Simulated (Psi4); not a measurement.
**NO2F (nitryl fluoride) at HF/6-31G(d) (spherical functions, sweep point 5)**

What is the vertical ionisation energy of NO2F (nitryl fluoride) at HF/6-31G* (spherical functions, sweep point 5)? 

The calculation is run with Psi4 1.11.

4 further runs of the same task are left out: 4 set aside as unsound or not needed.

### Step 1. The system as given

NO2F: 4 atoms, total charge 0, spin state singlet. SMILES: `O=[N+]([O-])F`. Geometry: relaxed at GFN2-xTB.

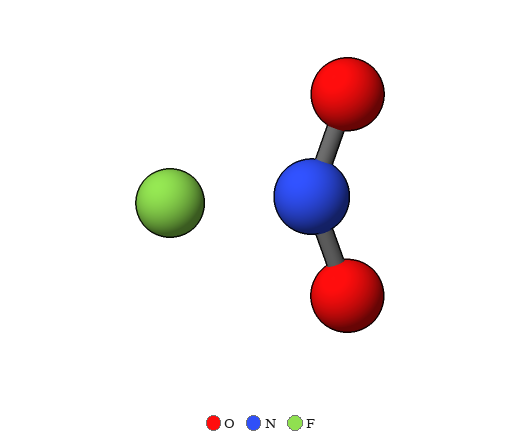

Viewed from a chosen angle; oxygen red, nitrogen blue, fluorine green.

### Step 2. The energy at HF/6-31G(d) (spherical functions, sweep point 5)

File job.inp:

```
memory 1.6 GB

molecule mol {
  O      0.35666691     0.88051789     2.10829185
  N      0.20732185    -0.18564669     0.23058438
  O      0.89860257    -2.01098985    -0.70492454
  F     -1.46259133     1.31611866    -1.63395169
  units bohr
  symmetry c1
}

set basis 6-31G*
set reference rhf
set puream true
set scf_type pk
set d_convergence 1e-06
set e_convergence 1e-06

energy('hf')
```

The run is started by

```sh
psi4 job.inp job.out -n 1
```

job.out:

```text
[...]
  Running in c1 symmetry.
[...]
  Nuclear repulsion =  123.467880134202574
[...]
  Multiplicity = 1
[...]
  Nalpha       = 16
  Nbeta        = 16
[...]
    Number of basis functions: 56
[...]
   @RHF iter   1:  -303.18517795097642   -2.67457e-01   1.33880e-02 DIIS/ADIIS
[...]
   @RHF iter   9:  -303.39481458606502   -6.76705e-08   5.76026e-07 DIIS
[...]
    Orbital Energies [Eh]
    ---------------------
    Doubly Occupied:
       1A    -26.329601     2A    -20.712951     3A    -20.712866
       4A    -16.004870     5A     -1.772586     6A     -1.573939
       7A     -1.570799     8A     -0.956243     9A     -0.869844
      10A     -0.852283    11A     -0.831551    12A     -0.677579
      13A     -0.652443    14A     -0.575428    15A     -0.563961
      16A     -0.555763
[...]
  @RHF Final Energy:  -303.39481458606502
   => Energetics <=
    Nuclear Repulsion Energy =            123.4678801342025736
    One-Electron Energy =                -663.2999782024867272
    Two-Electron Energy =                 236.4372834822191294
    Total Energy =                       -303.3948145860650243
[...]
 Multipole Moments:
 ------------------------------------------------------------------------------------
     Multipole            Electronic (a.u.)      Nuclear  (a.u.)        Total (a.u.)
 ------------------------------------------------------------------------------------
 L = 1.  Multiply by 2.5417464519 to convert [e a0] to [Debye]
 Dipole X            :         -0.4807738            0.6963496            0.2155758
 Dipole Y            :          0.4333997           -0.6266305           -0.1932308
 Dipole Z            :         -0.5379411            0.7779552            0.2400141
 Magnitude           :                                                    0.3760556
[...]
```

Run time: 1.5 s. Hardware: 1 thread of Intel Xeon Platinum 8488C (Sapphire Rapids), shared host; peak memory 0.2 GiB.

### Step 3. The doublet cation, same level

File fno2.inp:

```
memory 1600 MB

molecule {
  1 2
  O      0.35666691     0.88051789     2.10829185
  N      0.20732185    -0.18564669     0.23058438
  O      0.89860257    -2.01098985    -0.70492454
  F     -1.46259133     1.31611866    -1.63395169
  units bohr
  symmetry c1
}

set {
  basis 6-31G*
  reference uhf
  puream true
  scf_type pk
  d_convergence 1e-06
  e_convergence 1e-06
  maxiter 150
}

E, wfn = energy('hf', return_wfn=True)
print_variables()
```

The run is started by

```sh
psi4 -n 1 fno2.inp fno2.out
```

fno2.out:

```text
[...]
  Running in c1 symmetry.
[...]
  Nuclear repulsion =  123.467880134202574
[...]
  Multiplicity = 2
[...]
  Nalpha       = 16
  Nbeta        = 15
[...]
    Number of basis functions: 56
[...]
   @UHF iter   1:  -302.61383194262800    3.03889e-01   1.38852e-02 ADIIS/DIIS
[...]
   @UHF iter  21:  -302.91447378922464    1.70627e-09   8.06839e-07 DIIS
[...]
   @S^2 Observed:                1.269542213E+00
[...]
    Orbital Energies [Eh]
    ---------------------
    Alpha Occupied:
       1A    -26.613204     2A    -21.156372     3A    -21.156060
       4A    -16.288472     5A     -2.156086     6A     -1.992177
       7A     -1.819670     8A     -1.338765     9A     -1.267638
      10A     -1.227500    11A     -1.197884    12A     -1.088716
      13A     -0.976071    14A     -0.935398    15A     -0.927782
      16A     -0.901502
    Alpha Virtual:
      17A     -0.254830    18A     -0.103126    19A      0.086632
      20A      0.335209    21A      0.481693    22A      0.516501
      23A      0.541780    24A      0.597189    25A      0.701174
[...]
  @UHF Final Energy:  -302.91447378922464
   => Energetics <=
    Nuclear Repulsion Energy =            123.4678801342025736
    One-Electron Energy =                -652.1783192280739740
    Two-Electron Energy =                 225.7959653046467565
    Total Energy =                       -302.9144737892246440
  UHF NO Occupations:
  HONO-2 :   14  A 1.9916945
  HONO-1 :   15  A 1.7144644
[...]
 Multipole Moments:
 ------------------------------------------------------------------------------------
     Multipole            Electronic (a.u.)      Nuclear  (a.u.)        Total (a.u.)
 ------------------------------------------------------------------------------------
 L = 1.  Multiply by 2.5417464519 to convert [e a0] to [Debye]
 Dipole X            :         -0.1552718            0.6963496            0.5410778
 Dipole Y            :          0.1411146           -0.6266305           -0.4855159
 Dipole Z            :         -0.1726689            0.7779552            0.6052863
 Magnitude           :                                                    0.9459717
[...]
```

Wall time 1.8 s (1 thread of Intel Xeon Platinum 8488C (Sapphire Rapids), shared host); peak memory 0.2 GiB.

### Step 4. What came out

Level: HF/6-31G* (spherical functions, sweep point 5).

| quantity | value |
| --- | --- |
| singlet NO2F: total energy | -303.39481 Eh |
| singlet NO2F: dipole moment | 0.96 D |
| singlet NO2F: HOMO energy | -15.12 eV |
| singlet NO2F: LUMO energy | 2.26 eV |
| singlet NO2F: HOMO–LUMO gap | 17.38 eV |
| doublet cation: total energy | -302.91447 Eh |
| doublet cation: HOMO energy (highest over α and β) | -23.22 eV |
| doublet cation: LUMO energy (lowest over α and β) | -10.73 eV |
| doublet cation: ⟨S²⟩ | 1.270 |
| vertical ionisation energy (to the doublet cation) | 13.071 eV |

What this shows: The vertical ionisation energy comes to 13.07 eV (301 kcal/mol). The negative HOMO energy of the first species, 15.12 eV, lies 2.05 eV above that difference. ⟨S²⟩ (doublet cation) is 1.27 where a pure doublet has 0.75: the reference is spin-contaminated.
